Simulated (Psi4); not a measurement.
## Run report: AlH$_{3}$ (charge −1), excited-state calculation (part 1 of 3)

The run: excited-state calculation of AlH$_{3}$, charge −1, multiplicity 2. Method and program: EOM-CCSD/6-311+G**, UHF (Psi4 1.11).

The geometry comes from this level: GFN2-xTB.

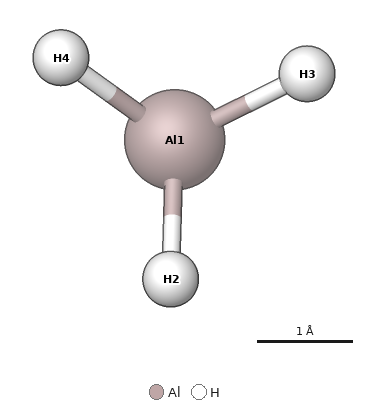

Fig. 1: The structure (ball-and-stick view, seen on its broad side; atoms are numbered from 1 in the order of the input). Sticks mark near contacts. Bond lengths as drawn: Al–H 1.68 to 1.69 Å.

**Input (alh3.py)**
```python
import psi4

psi4.set_memory('1600 MB')
psi4.set_num_threads(1)
psi4.set_output_file('output.dat', False)

molecule = psi4.geometry("""
-1 2
Al    -0.161060     0.455350    -0.307260
H      0.471920     0.754070     1.224440
H     -1.350110    -0.683860     0.050500
H      1.039250    -0.525560    -0.967690
symmetry c1
""")

options = {'basis': '6-311+G**', 'reference': 'uhf', 'scf_type': 'cd', 'roots_per_irrep': [3]}
psi4.set_options(options)

energy_value, wavefunction = psi4.properties('eom-ccsd', properties=['oscillator_strength'], return_wfn=True)
print(f'eom-ccsd energy: {energy_value:.10f} Eh')
for k, v in sorted(psi4.core.scalar_variables().items()):
    print(f'{k:45s} {v:18.10f}')
```

Run as:
```bash
python alh3.py
```

**Output**
```
Psi4 1.11 release

    Primary   basis highest AM E, G, H:  7, 6, 3
    Auxiliary basis highest AM E, G, H:  7, 7, 4
    Onebody   basis highest AM E, G, H:  -, -, -
    Solid Harmonics ordering:            Gaussian

   => Loading Basis Set <=

    Name: 6-311+G**
    Role: ORBITAL
    Keyword: BASIS

         ---------------------------------------------------------
                                   SCF
                              UHF Reference
                        1 Threads,   1525 MiB Core
         ---------------------------------------------------------

  ==> Geometry <==

    Molecular point group: c1
    Full point group: C1

    Geometry (in Angstrom), charge = -1, multiplicity = 2:

       Center              X                  Y                   Z               Mass
    ------------   -----------------  -----------------  -----------------  -----------------
         AL          -0.021639090281     0.061178192969    -0.041281341004    26.981538530000
         H            0.611340909719     0.359898192969     1.490418658996     1.007825032230
         H           -1.210689090281    -1.078031807031     0.316478658996     1.007825032230
         H            1.178670909719    -0.919731807031    -0.701711341004     1.007825032230

  Running in c1 symmetry.

  Rotational constants: A =      3.37695  B =      3.37437  C =      2.47179 [cm^-1]
  Rotational constants: A = 101238.55415  B = 101161.02569  C =  74102.52655 [MHz]
  Nuclear repulsion =   12.860409124912710

  Charge       = -1
  Multiplicity = 2
  Electrons    = 17
  Nalpha       = 9
  Nbeta        = 8

  ==> Algorithm <==

  SCF Algorithm Type is CD.
  DIIS enabled.
  MOM disabled.
  Fractional occupation disabled.
  Guess Type is SAD.
  Energy threshold   = 1.00e-10
  Density threshold  = 1.00e-10
  Integral threshold = 1.00e-12

  ==> Primary Basis <==

  Basis Set: 6-311+G**
    Blend: 6-311+G**
    Number of shells: 26
    Number of basis functions: 48
    Number of Cartesian functions: 49
    Spherical Harmonics?: true
    Max angular momentum: 2

  ==> Integral Setup <==

  ==> CDJK: Cholesky-decomposed J/K Matrices <==

    J tasked:                     Yes
    K tasked:                     Yes
    wK tasked:                     No
    Integrals threads:              1
    Memory [MiB]:                1144
    Algorithm:                   Core
    Integral Cache:              NONE
    Schwarz Cutoff:             1E-12
    Cholesky tolerance:      1.00E-04
    No. Cholesky vectors:         186

  Minimum eigenvalue in the overlap matrix is 5.4098663830E-03.
  Reciprocal condition number of the overlap matrix is 1.0576200500E-03.
    Using symmetric orthogonalization.

  ==> Pre-Iterations <==

  SCF Guess: Superposition of Atomic Densities via on-the-fly atomic UHF (no occupation information).

   -------------------------
    Irrep   Nso     Nmo
   -------------------------
     A         48      48
   -------------------------
    Total      48      48
   -------------------------

  ==> Iterations <==

                        Total Energy        Delta E     RMS |[F,P]|

   @UHF iter SAD:  -242.95367883784971   -2.42954e+02   0.00000e+00
   @UHF iter   1:  -243.59590370044987   -6.42225e-01   3.78713e-03 DIIS/ADIIS
   @UHF iter   2:  -243.62092310445456   -2.50194e-02   1.07928e-03 DIIS/ADIIS
   @UHF iter   3:  -243.62210720081600   -1.18410e-03   2.55958e-04 DIIS/ADIIS
   @UHF iter   4:  -243.62238260589857   -2.75405e-04   6.98608e-05 DIIS
   @UHF iter   5:  -243.62241841501728   -3.58091e-05   2.01291e-05 DIIS
   @UHF iter   6:  -243.62242283983980   -4.42482e-06   6.98646e-06 DIIS
   @UHF iter   7:  -243.62242350568471   -6.65845e-07   2.32479e-06 DIIS
   @UHF iter   8:  -243.62242357405106   -6.83663e-08   5.58325e-07 DIIS
   @UHF iter   9:  -243.62242357692875   -2.87770e-09   1.18427e-07 DIIS
   @UHF iter  10:  -243.62242357703155   -1.02801e-10   4.37755e-08 DIIS
   @UHF iter  11:  -243.62242357704730   -1.57456e-11   2.02485e-08 DIIS
   @UHF iter  12:  -243.62242357705128   -3.97904e-12   3.81567e-09 DIIS
   @UHF iter  13:  -243.62242357705162   -3.41061e-13   1.49218e-09 DIIS
   @UHF iter  14:  -243.62242357705148    1.42109e-13   4.92330e-10 DIIS
   @UHF iter  15:  -243.62242357705134    1.42109e-13   1.10125e-10 DIIS
   @UHF iter  16:  -243.62242357705145   -1.13687e-13   3.30020e-11 DIIS
  Energy and wave function converged.

  ==> Post-Iterations <==

   @Spin Contamination Metric:   2.332730084E-03
   @S^2 Expected:                7.500000000E-01
   @S^2 Observed:                7.523327301E-01
   @S   Expected:                5.000000000E-01
   @S   Observed:                5.000000000E-01

    Orbital Energies [Eh]
    ---------------------

    Alpha Occupied:

       1A    -58.250774     2A     -4.659831     3A     -2.978189
       4A     -2.972985     5A     -2.972982     6A     -0.349176
       7A     -0.187512     8A     -0.187456     9A     -0.070083

    Alpha Virtual:

      10A      0.184911    11A      0.184917    12A      0.189404
      13A      0.215628    14A      0.304143    15A      0.304264
      16A      0.400564    17A      0.467969    18A      0.468037
      19A      0.480674    20A      0.616544    21A      0.687242
      22A      0.687325    23A      0.809061    24A      0.853279
      25A      0.853307    26A      0.889835    27A      1.120114
      28A      1.120364    29A      1.153966    30A      1.175812
      31A      1.175834    32A      1.796126    33A      1.849569
      34A      1.849591    35A      2.014620    36A      2.014835
      37A      2.029536    38A      2.268227    39A      2.438925
      40A      2.439411    41A      3.085315    42A      3.085329
      43A      3.162229    44A      4.980787    45A      9.018852
      46A      9.099286    47A      9.099580    48A    123.101919

    Beta Occupied:

       1A    -58.246943     2A     -4.653653     3A     -2.970409
       4A     -2.970406     5A     -2.965637     6A     -0.320758
       7A     -0.179674     8A     -0.179617

    Beta Virtual:

       9A      0.169574    10A      0.186280    11A      0.186296
      12A      0.219976    13A      0.262435    14A      0.329680
      15A      0.329687    16A      0.421889    17A      0.478789
      18A      0.478806    19A      0.505106    20A      0.635616
      21A      0.700262    22A      0.700286    23A      0.815200
      24A      0.875960    25A      0.875979    26A      0.937126
      27A      1.126010    28A      1.126253    29A      1.181131
      30A      1.193534    31A      1.193559    32A      1.798354
      33A      1.854626    34A      1.854650    35A      2.019433
      36A      2.019651    37A      2.034147    38A      2.270980
      39A      2.442386    40A      2.442878    41A      3.088646
      42A      3.088668    43A      3.165331    44A      4.989755
      45A      9.029349    46A      9.101209    47A      9.101504
      48A    123.105251

    Final Occupation by Irrep:
              A
    DOCC [     8 ]
    SOCC [     1 ]
    NA   [     9 ]
    NB   [     8 ]

  @UHF Final Energy:  -243.62242357705145

   => Energetics <=

    Nuclear Repulsion Energy =             12.8604091249127102
    One-Electron Energy =                -367.8495791214655242
    Two-Electron Energy =                 111.3667464195013395
    Total Energy =                       -243.6224235770514497

  UHF NO Occupations:
  HONO-2 :    7  A 1.9998757
  HONO-1 :    8  A 1.9990848
  HONO-0 :    9  A 1.0000000
  LUNO+0 :   10  A 0.0009152
  LUNO+1 :   11  A 0.0001243
  LUNO+2 :   12  A 0.0001243
  LUNO+3 :   13  A 0.0000027

Computation Completed

Properties will be evaluated at   0.000000,   0.000000,   0.000000 [a0]

Properties computed using the SCF density matrix

 Multipole Moments:

 ------------------------------------------------------------------------------------
     Multipole            Electronic (a.u.)      Nuclear  (a.u.)        Total (a.u.)
 ------------------------------------------------------------------------------------

 L = 1.  Multiply by 2.5417464519 to convert [e a0] to [Debye]
 Dipole X            :         -0.7840746            0.5631659           -0.2209087
 Dipole Y            :          2.2186821           -1.5921867            0.6264954
 Dipole Z            :         -1.4959692            1.0743632           -0.4216059
 Magnitude           :                                                    0.7867965

 ------------------------------------------------------------------------------------

	total time  =          1 seconds =       0.02 minutes
 MINTS: Wrapper to libmints.

   Calculation information:
      Number of threads:                 1
      Number of atoms:                   4
      Number of AO shells:              26
      Number of SO shells:              26
      Number of primitives:             43
      Number of atomic orbitals:        49
      Number of basis functions:        48

      Number of irreps:                  1
      Integral cutoff                 1.00e-12
      Number of functions per irrep: [  48 ]

 OEINTS: Overlap, kinetic, potential, dipole, and quadrupole integrals
         stored in file 35.

      Computing two-electron integrals...done
      Computed 598326 non-zero two-electron integrals.
        Stored in file 33.

	Wfn Parameters:
	--------------------
	Wavefunction         = EOM_CCSD
	Number of irreps     = 1
	Number of MOs        = 48
	Number of active MOs = 48
	AO-Basis             = NONE
	Semicanonical        = false
	Reference            = UHF
	Print Level          = 1

	IRREP	# MOs	# FZDC	# DOCC	# SOCC	# VIRT	# FZVR
	-----	-----	------	------	------	------	------
	 A	   48	    0	    8	    1	    39	    0
	Transforming integrals...
	IWL integrals will be deleted.
	(OO|OO)...
	Presorting SO-basis two-electron integrals.
	Sorting File: SO Ints (nn|nn) nbuckets = 1
	Constructing frozen core operators
	Starting AA/AB first half-transformation.
	Sorting AA/AB half-transformed integrals.
	Starting BB first half-transformation.
	Sorting BB half-transformed integrals.
	First half integral transformation complete.
	Starting AA second half-transformation.
	Starting AB second half-transformation.
	Starting BB second half-transformation.
	Two-electron integral transformation complete.
	(OO|OV)...
	Starting AA second half-transformation.
	Starting AB second half-transformation.
	Starting BB second half-transformation.
	Two-electron integral transformation complete.
	(OO|VV)...
	Starting AA second half-transformation.
	Starting AB second half-transformation.
	Starting BB second half-transformation.
	Two-electron integral transformation complete.
	(OV|OO)...
	Starting AA/AB first half-transformation.
	Sorting AA/AB half-transformed integrals.
	Starting BB first half-transformation.
	Sorting BB half-transformed integrals.
	First half integral transformation complete.
	Starting AA second half-transformation.
	Starting AB second half-transformation.
	Starting BB second half-transformation.
	Two-electron integral transformation complete.
	(OV|OV)...
	Starting AA second half-transformation.
	Starting AB second half-transformation.
	Starting BB second half-transformation.
	Two-electron integral transformation complete.
	(OV|VV)...
	Starting AA second half-transformation.
	Starting AB second half-transformation.
	Starting BB second half-transformation.
	Two-electron integral transformation complete.
	(VV|OO)...
	Starting AA/AB first half-transformation.
	Sorting AA/AB half-transformed integrals.
	Starting BB first half-transformation.
	Sorting BB half-transformed integrals.
	First half integral transformation complete.
	Starting AA second half-transformation.
	Starting AB second half-transformation.
	Starting BB second half-transformation.
	Two-electron integral transformation complete.
	(VV|OV)...
	Starting AA second half-transformation.
	Starting AB second half-transformation.
	Starting BB second half-transformation.
	Two-electron integral transformation complete.
	(VV|VV)...
	Starting AA second half-transformation.
	Starting AB second half-transformation.
	Starting BB second half-transformation.
	Two-electron integral transformation complete.
	Frozen core energy     =      0.00000000000000

	Size of irrep 0 of <AB|CD> integrals:      0.549 (MW) /      4.393 (MB)
	Total:                                     0.549 (MW) /      4.393 (MB)

	Size of irrep 0 of <ab|cd> integrals:      0.608 (MW) /      4.867 (MB)
	Total:                                     0.608 (MW) /      4.867 (MB)

	Size of irrep 0 of <Ab|Cd> integrals:      2.434 (MW) /     19.469 (MB)
	Total:                                     2.434 (MW) /     19.469 (MB)

	Size of irrep 0 of <IA|BC> integrals:      0.534 (MW) /      4.271 (MB)
	Total:                                     0.534 (MW) /      4.271 (MB)

	Size of irrep 0 of <ia|bc> integrals:      0.512 (MW) /      4.096 (MB)
	Total:                                     0.512 (MW) /      4.096 (MB)

	Size of irrep 0 of <Ia|Bc> integrals:      0.562 (MW) /      4.493 (MB)
	Total:                                     0.562 (MW) /      4.493 (MB)

	Size of irrep 0 of <iA|bC> integrals:      0.487 (MW) /      3.894 (MB)
	Total:                                     0.487 (MW) /      3.894 (MB)

	Size of irrep 0 of tIjAb amplitudes:       0.112 (MW) /      0.899 (MB)
	Total:                                     0.112 (MW) /      0.899 (MB)

	Nuclear Rep. energy          =     12.86040912491271
	SCF energy                   =   -243.62242357705145
	One-electron energy          =   -367.84957912260950
	Two-electron (AA) energy     =     24.27186494373368
	Two-electron (BB) energy     =     21.83351723806317
	Two-electron (AB) energy     =     65.26131654476023
	Two-electron energy          =    111.36669872655708
	Reference energy             =   -243.62247127113969

	total time  =          1 seconds =       0.02 minutes
            **************************
            *                        *
            *        CCENERGY        *
            *                        *
            **************************

    Nuclear Rep. energy (wfn)     =   12.860409124912710
    SCF energy          (wfn)     = -243.622423577051450
    Reference energy    (file100) = -243.622471271139688

    Input parameters:
    -----------------
    Wave function   =     EOM_CCSD
    Reference wfn   =     UHF
    Brueckner       =     No
    Memory (Mbytes) =     1600.0
    Maxiter         =     50
    R_Convergence   =     1.0e-07
    E_Convergence   =     1.0e-08
    Restart         =     Yes
    DIIS            =     Yes
    AO Basis        =     NONE
    ABCD            =     NEW
    Cache Level     =     2
    Cache Type      =     LRU
    Print Level     =     1
    Num. of threads =     1
    # Amps to Print =     10
    Print MP2 Amps? =     No
    Analyze T2 Amps =     No
    Print Pair Ener =     No
    Local CC        =     No
    SCS-MP2         =     False
    SCSN-MP2        =     False
    SCS-CCSD        =     False

MP2 correlation energy -0.2104545457635999
                Solving CC Amplitude Equations
                ------------------------------
  Iter             Energy              RMS        T1Diag      D1Diag    New D1Diag    D2Diag
  ----     ---------------------    ---------   ----------  ----------  ----------   --------
     0        -0.210454545763600    0.000e+00    0.000000    0.000000    0.000000    0.000000
     1        -0.227253289207699    5.586e-02    0.006257    0.000000    0.000000    0.000000
     2        -0.235045285200968    2.131e-02    0.010184    0.000000    0.000000    0.000000
     3        -0.235096050708006    6.349e-03    0.011854    0.000000    0.000000    0.000000
     4        -0.235130291255405    2.180e-03    0.012472    0.000000    0.000000    0.000000
     5        -0.235125722086715    7.323e-04    0.012633    0.000000    0.000000    0.000000
     6        -0.235118211684779    2.709e-04    0.012659    0.000000    0.000000    0.000000
     7        -0.235121262975026    1.124e-04    0.012663    0.000000    0.000000    0.000000
     8        -0.235122804028021    3.044e-05    0.012664    0.000000    0.000000    0.000000
     9        -0.235122370982895    8.076e-06    0.012664    0.000000    0.000000    0.000000
    10        -0.235122416393165    3.161e-06    0.012664    0.000000    0.000000    0.000000
    11        -0.235122384346808    1.313e-06    0.012664    0.000000    0.000000    0.000000
    12        -0.235122420253759    4.491e-07    0.012664    0.000000    0.000000    0.000000
    13        -0.235122423209173    1.380e-07    0.012664    0.000000    0.000000    0.000000
    14        -0.235122421432937    4.938e-08    0.012664    0.000000    0.000000    0.000000

    Iterations converged.

    Largest TIA Amplitudes:
              8   2        -0.0130148408
              7   5        -0.0118230914
              6   4        -0.0118171711
              8  16         0.0091807954
              5  10         0.0080518755
              7   8        -0.0080276340
              6   7         0.0080220722
              8   3         0.0076268846
              5   9         0.0060891241
              8   6        -0.0054444228
```

Timing: the Psi4 run behind this (4 atoms in its input) needed 24 s of wall time on one thread of Intel Xeon Platinum 8488C (Sapphire Rapids). The host was shared with other jobs.
